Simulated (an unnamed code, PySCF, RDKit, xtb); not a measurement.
# Isomers of C4H7FSe, a sample narrowed down

Which of a sample of isomers of C4H7FSe is the most stable in the gas at 298.15 K, and what are its properties? The sample is small against all isomers, and the most stable one of this formula need not be in it.

The funnel: GFN2-xTB relaxations, single points with a density functional, relaxations at PBE-D3(BJ)/def2-SVP, harmonic vibrations (at GFN2-xTB), and a last energy at a higher level. All values are calculated.

1 further run of the same task is left out (set aside as unsound or not needed).

**1. Possible bonding patterns**

Isomers were taken from a list of plausible structures; this is a sample, not all of them. That gives 14 candidates.

```
label                 SMILES     spin
 c043         C[Se]/C=C(\C)F  singlet
 c061        C/C(=C\F)C[SeH]  singlet
 c100           CC(=[Se])CCF  singlet
 c161         CC(C)C(F)=[Se]  singlet
 c366       F[C@@H]1CC[Se]C1  singlet
 c368     CC(=[Se])[C@H](C)F  singlet
 c458          C[Se]C1(F)CC1  singlet
 c488          C=C(F)CC[SeH]  singlet
 c489           CCC(=[Se])CF  singlet
 c517       FC[C@@H]1CC[Se]1  singlet
 c585  C[C@@H]1C[Se][C@@H]1F  singlet
 c751       F[C@@H]1CCC[Se]1  singlet
 c800            FCC1C[Se]C1  singlet
 c958           C=C(F)C[Se]C  singlet
```

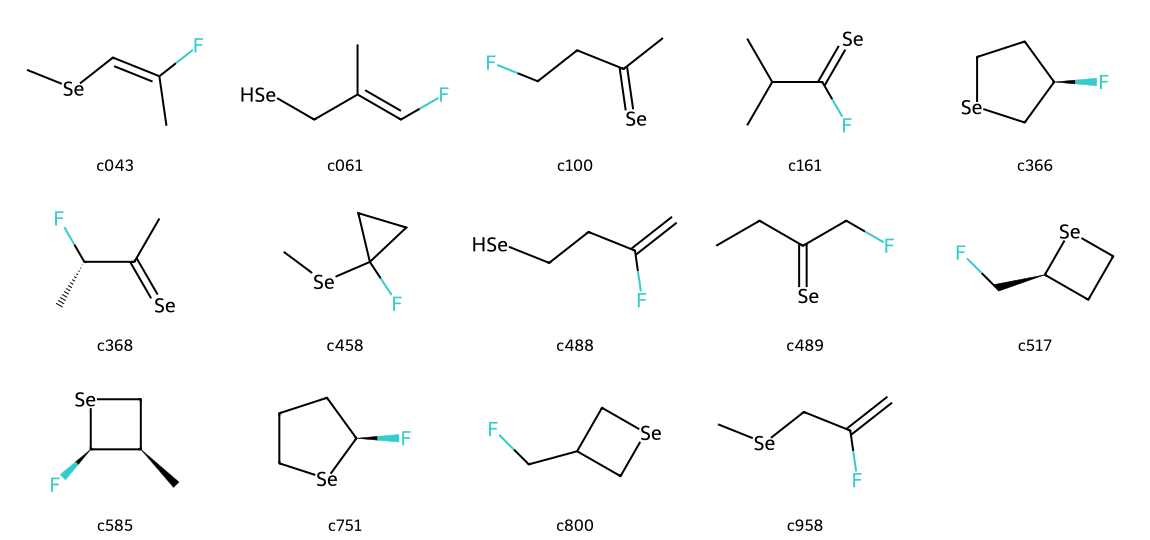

Structural formulas of the candidates.

Candidates are built by distance geometry, with a force field where one applies, in up to four conformers (letters a to d).

**2. Search with GFN2-xTB**

All 32 starts are relaxed the same way. One of them, c061a (taken from a list of plausible isomers, embedded by distance geometry and UFF), in full:

start.xyz reads:

```xyz
13
c061a
C     -0.688846     0.283887     2.556649
C     -0.053647    -0.469888     1.374840
C     -0.045276     0.068976     0.128315
C      0.572816    -1.809291     1.591321
F     -0.580147     1.312979    -0.029645
Se    -0.621158    -3.248124     0.882854
H     -0.657930    -0.370055     3.462952
H     -0.173866     1.209142     2.743944
H     -1.746735     0.463894     2.396879
H      0.403456    -0.405928    -0.661498
H      1.518322    -1.880558     1.087766
H      0.676506    -2.052780     2.652006
H     -0.336318    -2.866683    -0.564088
```

Command:

```sh
$ xtb start.xyz --gfn 2 --opt
```

Output, shortened:

```text
* xtb version 6.7.1
[...]
          :  # basis functions                  37          :
[...]
          :  # electrons                        36          :
[...]
          :  Hamiltonian                  GFN2-xTB          :
[...]
          :  net charge                          0          :
          :  unpaired electrons                  0          :
[...]
   *** convergence criteria satisfied after 12 iterations ***
[...]
   *** GEOMETRY OPTIMIZATION CONVERGED AFTER 33 ITERATIONS ***
[...]
   *** convergence criteria satisfied after 3 iterations ***
[...]
         ::                     SUMMARY                     ::
         :::::::::::::::::::::::::::::::::::::::::::::::::::::
         :: total energy             -20.008519767096 Eh    ::
         :: gradient norm              0.000339229991 Eh/a0 ::
         :: HOMO-LUMO gap              3.418675033899 eV    ::
         ::.................................................::
         :: SCC energy               -20.217030174790 Eh    ::
         :: -> isotropic ES            0.013779523180 Eh    ::
         :: -> anisotropic ES          0.000705934978 Eh    ::
         :: -> anisotropic XC          0.004834328257 Eh    ::
         :: -> dispersion             -0.008507047331 Eh    ::
         :: repulsion energy           0.208510407694 Eh    ::
         :: add. restraining           0.000000000000 Eh    ::
         :: total charge               0.000000000000 e     ::
         :::::::::::::::::::::::::::::::::::::::::::::::::::::
[...]
        18        2.0000           -0.3795304             -10.3275 (HOMO)
        19                         -0.2538964              -6.9089 (LUMO)
[...]
          | TOTAL ENERGY              -20.008519767096 Eh   |
          | GRADIENT NORM               0.000339229991 Eh/α |
          | HOMO-LUMO GAP               3.418675033899 eV   |
           -------------------------------------------------
[...]
```

**3. The minima found**

32 of the 32 relaxations converged; 1 ended on a minimum already found. 31 distinct structures remain, the lowest 22 here:

```csv
label,start,SMILES after,spin,energy (kcal/mol)
c751b,drawn,F[C@@H]1CCC[Se]1,singlet,0.0
c366a,drawn,F[C@@H]1CC[Se]C1,singlet,0.5
c366b,drawn,F[C@@H]1CC[Se]C1,singlet,0.8
c751a,drawn,F[C@@H]1CCC[Se]1,singlet,0.8
c161b,drawn,CC(C)C(F)=[Se],singlet,11.3
c161a,drawn,CC(C)C(F)=[Se],singlet,11.7
c161c,drawn,CC(C)C(F)=[Se],singlet,11.7
c585a,drawn,C[C@@H]1C[Se][C@@H]1F,singlet,13.1
c368c,drawn,CC(=[Se])[C@H](C)F,singlet,13.2
c100b,drawn,CC(=[Se])CCF,singlet,14.1
c100c,drawn,CC(=[Se])CCF,singlet,14.5
c800a,drawn,FCC1C[Se]C1,singlet,14.7
c100a,drawn,CC(=[Se])CCF,singlet,14.8
c100d,drawn,CC(=[Se])CCF,singlet,15.2
c517a,drawn,FC[C@@H]1CC[Se]1,singlet,15.3
c368a,drawn,CC(=[Se])[C@H](C)F,singlet,15.5
c517b,drawn,FC[C@@H]1CC[Se]1,singlet,16.4
c489b,drawn,CCC(=[Se])CF,singlet,18.4
c489d,drawn,CCC(=[Se])CF,singlet,18.6
c061a,drawn,C/C(=C\F)C[SeH],singlet,21.0
c043a,drawn,C[Se]/C=C(\C)F,singlet,21.9
c488c,drawn,C=C(F)CC[SeH],singlet,24.4
```

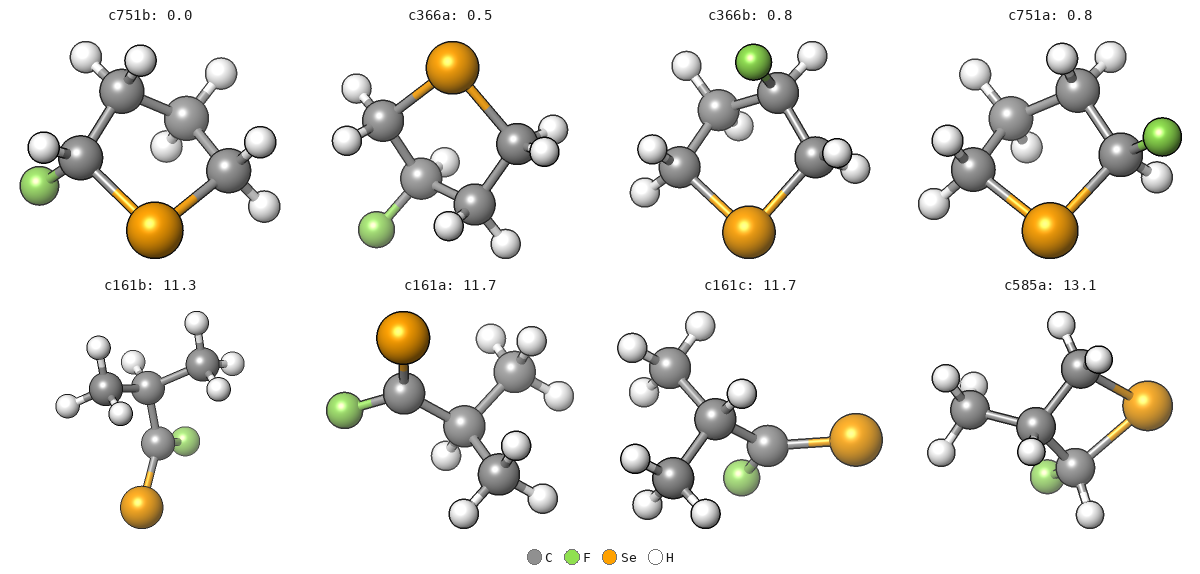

The 8 lowest minima that did not fall apart, with their GFN2-xTB energies in kcal/mol.

**4. Screening with a density functional**

A choice of the minima (the low ones first, few conformers of a pattern, up to a cap) and the lowest that fell apart get a single point at r2SCAN-D4/def2-SVP on the tight-binding geometry, and one at HF/STO-3G for comparison. The lowest singlets are also tried as triplets at the same geometry (label ending in t). Within 30 kcal/mol but not screened, among others: c161c, c100a, c100d, c061a, c043a, c488c, c458a, c488a, c488b, c958b and 2 more. The first, c751b:

input.yaml reads:

```yaml
crystal:
  periodic: [false, false, false]
  atoms:
    - {symbol: C, position_ang: [-0.664879, -0.668946, 2.996874]}
    - {symbol: C, position_ang: [-1.589595, -0.163085, 1.904173]}
    - {symbol: C, position_ang: [-0.958317, -0.545422, 0.569589]}
    - {symbol: C, position_ang: [0.453310, 0.014857, 0.559652]}
    - {symbol: F, position_ang: [-0.827671, -2.016276, 3.172457]}
    - {symbol: Se, position_ang: [1.182888, -0.318036, 2.372597]}
    - {symbol: H, position_ang: [-0.824069, -0.204838, 3.975279]}
    - {symbol: H, position_ang: [-1.674810, 0.922045, 1.986592]}
    - {symbol: H, position_ang: [-2.577465, -0.609389, 2.026735]}
    - {symbol: H, position_ang: [-1.532413, -0.150524, -0.269401]}
    - {symbol: H, position_ang: [-0.929810, -1.633964, 0.489520]}
    - {symbol: H, position_ang: [1.099222, -0.467045, -0.172655]}
    - {symbol: H, position_ang: [0.459041, 1.093254, 0.393825]}
basis:
  gaussian:
    orbitals: def2-SVP
hamiltonian:
  xc: r2scan
  dispersion: d4
scf:
  lower_state_search: off
```

Command:

```sh
$ dft run input.yaml --threads 4 --pin off --max-ram 7830MiB --events-out events.jsonl --progress --plain --runs-dir runs
```

Output, shortened:

```text
Warning: RAYON_NUM_THREADS=4 ignored (pool sized by the plan → 4); use --threads N
Functional definition: r2SCAN
  name "r2SCAN"
[...]
1532 factors; their error is unknown
[...]
mean field -72311.64433140 eV, -2657.4039145858 hartree, gradient 9.8e-6 eV, S^2 0.000000; 0 other end points of the search recorded, 0 dependent functions left out
reference -72311.64434093 eV, -2657.4039149362 hartree; 37, 37 occupied and 100, 100 virtual orbitals, 1532 factors
Total energy: -72311.72409604 eV, -2657.4068458824 hartree
Checks for a lower state left out: stability, starts, cluster_reference, orbital_swaps, neighbouring_geometries, increment
```

Wall time 2 s (4 threads of Arm Neoverse V1, shared host); peak memory 0.19 GiB.

Relative energies in kcal/mol, each column from its lowest structure that stays in one piece:

| label | SMILES | spin | GFN2-xTB | HF/STO-3G | r2SCAN-D4/def2-SVP |
| --- | --- | --- | --- | --- | --- |
| c366b | F[C@@H]1CC[Se]C1 | singlet | 0.8 | 1.0 | 0.0 |
| c751b | F[C@@H]1CCC[Se]1 | singlet | 0.0 | 0.0 | 0.4 |
| c366a | F[C@@H]1CC[Se]C1 | singlet | 0.5 | 1.0 | 1.3 |
| c751a | F[C@@H]1CCC[Se]1 | singlet | 0.8 | 0.8 | 2.9 |
| c161b | CC(C)C(F)=[Se] | singlet | 11.3 | 32.3 | 10.9 |
| c161a | CC(C)C(F)=[Se] | singlet | 11.7 | 32.4 | 12.2 |
| c368c | CC(=[Se])[C@H](C)F | singlet | 13.2 | 45.7 | 14.1 |
| c585a | C[C@@H]1C[Se][C@@H]1F | singlet | 13.1 | 17.8 | 16.5 |
| c368a | CC(=[Se])[C@H](C)F | singlet | 15.5 | 45.6 | 17.4 |
| c100b | CC(=[Se])CCF | singlet | 14.1 | 47.4 | 17.7 |
| c100c | CC(=[Se])CCF | singlet | 14.5 | 47.8 | 18.4 |
| c517b | FC[C@@H]1CC[Se]1 | singlet | 16.4 | 23.9 | 19.5 |
| c517a | FC[C@@H]1CC[Se]1 | singlet | 15.3 | 23.3 | 20.2 |
| c800a | FCC1C[Se]C1 | singlet | 14.7 | 23.7 | 20.6 |
| c489d | CCC(=[Se])CF | singlet | 18.6 | 48.0 | 21.6 |
| c489b | CCC(=[Se])CF | singlet | 18.4 | 48.2 | 21.8 |
| c489a | CC#CCF.[SeH2] | singlet | 49.3 | 97.1 | 56.9 |
| c366bt | F[C@@H]1CC[Se]C1 | triplet | – | – | 95.1 |
| c751bt | F[C@@H]1CCC[Se]1 | triplet | – | – | 100.1 |

**5. Third filter: density-functional geometries**

6 candidates are relaxed at PBE-D3(BJ)/def2-SVP (chosen among the lowest in one piece, one conformer a pattern). The first, c366b:

input.yaml reads:

```yaml
basis:
  gaussian: {orbitals: def2-SVP}
crystal:
  periodic: [false, false, false]
  atoms:
    - symbol: C
      position_ang: [-0.625826, -0.636877, 2.504139]
    - symbol: C
      position_ang: [-1.693020, -0.436448, 1.435244]
    - symbol: C
      position_ang: [-1.010830, -0.568461, 0.085970]
    - symbol: C
      position_ang: [0.575751, 0.243579, 2.198018]
    - symbol: F
      position_ang: [-0.235996, -1.961262, 2.504991]
    - symbol: Se
      position_ang: [0.647314, 0.492399, 0.235149]
    - symbol: H
      position_ang: [-1.011909, -0.442778, 3.513371]
    - symbol: H
      position_ang: [-2.120077, 0.560342, 1.556092]
    - symbol: H
      position_ang: [-2.484476, -1.179500, 1.545053]
    - symbol: H
      position_ang: [-1.610203, -0.180361, -0.735404]
    - symbol: H
      position_ang: [-0.731542, -1.602935, -0.117170]
    - symbol: H
      position_ang: [1.498022, -0.225888, 2.538173]
    - symbol: H
      position_ang: [0.471980, 1.223351, 2.663822]
hamiltonian: {xc: pbe, dispersion: d3bj}
scf: {lower_state_search: off}
relax: {f_tol: 0.006}
```

Command:

```sh
$ dft run input.yaml --threads 4 --pin off --max-ram 7830MiB --events-out events.jsonl --progress --plain --runs-dir runs
```

Output, shortened:

```text
Warning: RAYON_NUM_THREADS=4 ignored (pool sized by the plan → 4); use --threads N
[...]
Functional definition: PBE
  name "PBE"
[...]
1532 factors; their error is unknown
[...]
mean field -72297.38512750 eV, -2656.8798985077 hartree, gradient 5.4e-6 eV, S^2 0.000000; 0 other end points of the search recorded, 0 dependent functions left out
[...]
reference -72297.38515961 eV, -2656.8798996878 hartree; 37, 37 occupied and 100, 100 virtual orbitals, 1532 factors
[...]
Atom 9 at    -1.610095    -0.137964    -0.747159 Å, force     0.000183     0.001471    -0.000858 eV/Å
Atom 10 at    -0.792453    -1.635949    -0.152274 Å, force    -0.001110     0.000019     0.000134 eV/Å
Atom 11 at     1.503532    -0.174596     2.617760 Å, force     0.002586     0.000904     0.000423 eV/Å
Atom 12 at     0.418509     1.268428     2.638857 Å, force    -0.001075    -0.001366     0.000202 eV/Å
Dipole moment:    -0.326583     0.163872     0.193206 e Å
Checks for a lower state left out: stability, starts, cluster_reference, orbital_swaps, neighbouring_geometries, increment
```

Run time: 8.1 s. Hardware: 4 threads of Arm Neoverse V1, shared host; peak memory 0.19 GiB.

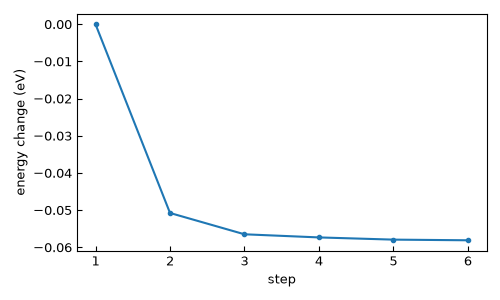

Energy along the run, all evaluated steps.

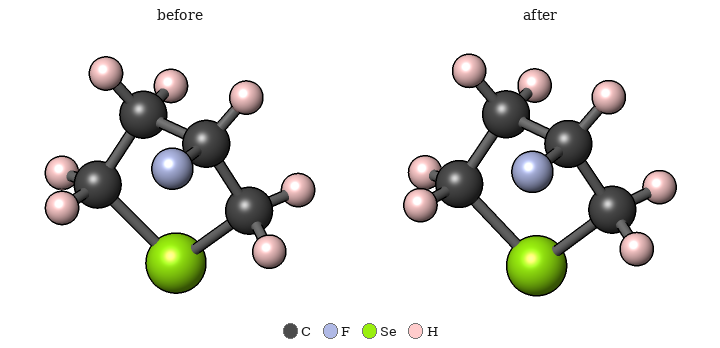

Before and after, at one scale.

After the run. Bond lengths: C1–C2 1.526 Å, C2–C3 1.527 Å, C1–C4 1.527 Å, C1–F5 1.397 Å, C3–Se6 1.988 Å, C4–Se6 1.990 Å, C1–H7 1.114 Å, C2–H8 1.110 Å, C2–H9 1.110 Å, C3–H10 1.106 Å, C3–H11 1.107 Å, C4–H12 1.106 Å, C4–H13 1.107 Å. Some angles: C1–C2–C3 107.5°, C2–C1–C4 109.0°, C2–C1–F5 108.5°, C4–C1–F5 109.3°, C2–C3–Se6 105.4°, C1–C4–Se6 106.9°, C3–Se6–C4 89.0°, C1–C2–H8 108.6°, C1–C2–H9 110.3°, C3–C2–H8 110.6°.

**6. Ranking at PBE-D3(BJ)/def2-SVP**

```csv
label,spin,r2SCAN-D4/def2-SVP (kcal/mol),"PBE-D3(BJ)/def2-SVP, relaxed (kcal/mol)",time
c751b,singlet,0.4,0.0,9.3 s
c366b,singlet,0.0,0.1,8.1 s
c161b,singlet,10.9,9.9,15 s
c585a,singlet,16.5,14.2,16 s
c368c,singlet,14.1,14.4,12 s
c100b,singlet,17.7,17.0,12 s
```

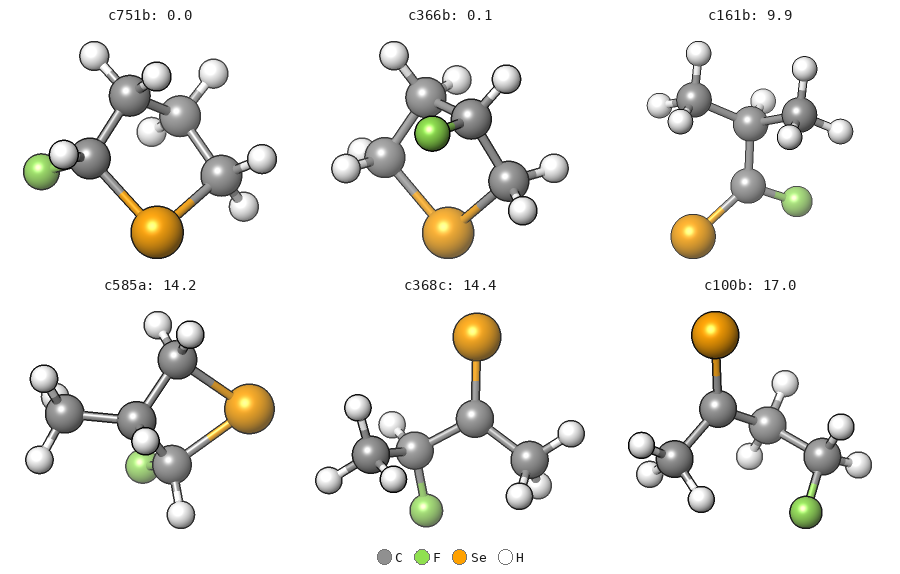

The relaxed structures, with energies at PBE-D3(BJ)/def2-SVP in kcal/mol.

**7. Harmonic analysis of the finalists**

The lowest few in one piece go on as finalists (c585a, c368c, c100b drop out). In this search the thermal terms come from GFN2-xTB at its own nearest minimum. The first, c751b:

start.xyz reads:

```xyz
13
c751b
C     -0.663348    -0.684786     3.007534
C     -1.590477    -0.166926     1.914731
C     -0.961011    -0.532306     0.566269
C      0.467524     0.015145     0.551111
F     -0.827519    -2.056008     3.152031
Se     1.171693    -0.245485     2.396370
H     -0.826046    -0.214257     3.999373
H     -1.688171     0.934882     2.015310
H     -2.597778    -0.613095     2.049944
H     -1.549161    -0.133057    -0.286299
H     -0.940469    -1.637981     0.474466
H      1.126876    -0.513769    -0.162629
H      0.493319     1.100273     0.327026
```

Command:

```sh
$ xtb start.xyz --gfn 2 --ohess tight
```

Output, shortened:

```text
[...]
         ::                     SUMMARY                     ::
         :::::::::::::::::::::::::::::::::::::::::::::::::::::
         :: total energy             -20.042012821429 Eh    ::
         :: gradient norm              0.000293597150 Eh/a0 ::
         :: HOMO-LUMO gap              3.563416198780 eV    ::
         ::.................................................::
         :: SCC energy               -20.217312362253 Eh    ::
         :: -> isotropic ES            0.015524406801 Eh    ::
         :: -> anisotropic ES          0.000842626332 Eh    ::
         :: -> anisotropic XC          0.004061255962 Eh    ::
         :: -> dispersion             -0.008867395089 Eh    ::
         :: repulsion energy           0.175299540824 Eh    ::
         :: add. restraining           0.000000000000 Eh    ::
         :: total charge              -0.000000000000 e     ::
         :::::::::::::::::::::::::::::::::::::::::::::::::::::
[...]
          | TOTAL ENERGY              -20.042012821429 Eh   |
          | TOTAL ENTHALPY            -19.933113075638 Eh   |
          | TOTAL FREE ENERGY         -19.971486357602 Eh   |
          | GRADIENT NORM               0.000293617858 Eh/α |
[...]
```

**8. Thermal terms of the finalists**

As xtb prints them, at 298.15 K, with its own treatment of low modes:

```csv
label,SMILES,spin,lowest mode (cm⁻¹),zero-point (kcal/mol),G − E (kcal/mol)
c751b,F[C@@H]1CCC[Se]1,singlet,91,63.8,44.3
c366b,F[C@@H]1CC[Se]C1,singlet,69,63.6,44.0
c161b,CC(C)C(F)=[Se],singlet,37,63.1,42.6
```

**9. Last filter: a higher level**

Single points at CCSD(T)/def2-SVP + MP2/def2-TZVPP - MP2/def2-SVP on the refined geometries decide the order.

c751b, CCSD(T)/def2-SVP:

input.yaml reads:

```yaml
crystal:
  periodic: [false, false, false]
  atoms:
    - {symbol: C, position_ang: [-0.663348, -0.684786, 3.007534]}
    - {symbol: C, position_ang: [-1.590477, -0.166926, 1.914731]}
    - {symbol: C, position_ang: [-0.961011, -0.532306, 0.566269]}
    - {symbol: C, position_ang: [0.467524, 0.015145, 0.551111]}
    - {symbol: F, position_ang: [-0.827519, -2.056008, 3.152031]}
    - {symbol: Se, position_ang: [1.171693, -0.245485, 2.396370]}
    - {symbol: H, position_ang: [-0.826046, -0.214257, 3.999373]}
    - {symbol: H, position_ang: [-1.688171, 0.934882, 2.015310]}
    - {symbol: H, position_ang: [-2.597778, -0.613095, 2.049944]}
    - {symbol: H, position_ang: [-1.549161, -0.133057, -0.286299]}
    - {symbol: H, position_ang: [-0.940469, -1.637981, 0.474466]}
    - {symbol: H, position_ang: [1.126876, -0.513769, -0.162629]}
    - {symbol: H, position_ang: [0.493319, 1.100273, 0.327026]}
basis:
  gaussian: {orbitals: def2-SVP}
correlation: {method: ccsd_t, frozen_orbitals: {F: 1, Se: 9, H: 0, C: 1}}
```

Command:

```sh
$ dft run input.yaml --threads 4 --pin off --max-ram 7830MiB --events-out events.jsonl --progress --plain --runs-dir runs
```

Output, shortened:

```text
Warning: RAYON_NUM_THREADS=4 ignored (pool sized by the plan → 4); use --threads N
Functional definition: HF
  name "HF"
[...]
1389 factors; integrals over basis functions are off by at most 1.4e-3 eV
[...]
mean field -72227.91702400 eV, -2654.3269927915 hartree, gradient 1.2e-6 eV, S^2 0.000000; 0 other end points of the search recorded, 0 dependent functions left out
14 core orbitals not correlated: weight in the atoms' cores, before any rotation towards them, 1.000 or more for the frozen orbitals, at most 0.000 for the correlated occupied ones
reference -72227.91702400 eV, -2654.3269927915 hartree; 23, 23 occupied and 100, 100 virtual orbitals, 1389 factors
second order -26.64436108 eV of doubles, -0.00000000 eV of singles
cycle   1  -27.10912291 eV  change   -4.6e-1 eV  update   1.1e-1
[...]
cycle   9  -27.90541520 eV  change   -8.2e-6 eV  update   3.1e-5
perturbative correction -0.84388111 eV, -0.0310120587 hartree
Total energy: -72256.66632031 eV, -2655.3835099438 hartree
```

It took 30 s on 4 threads of Arm Neoverse V1, shared host; peak memory 1.1 GiB.

(Continued in part 2 of 2.)
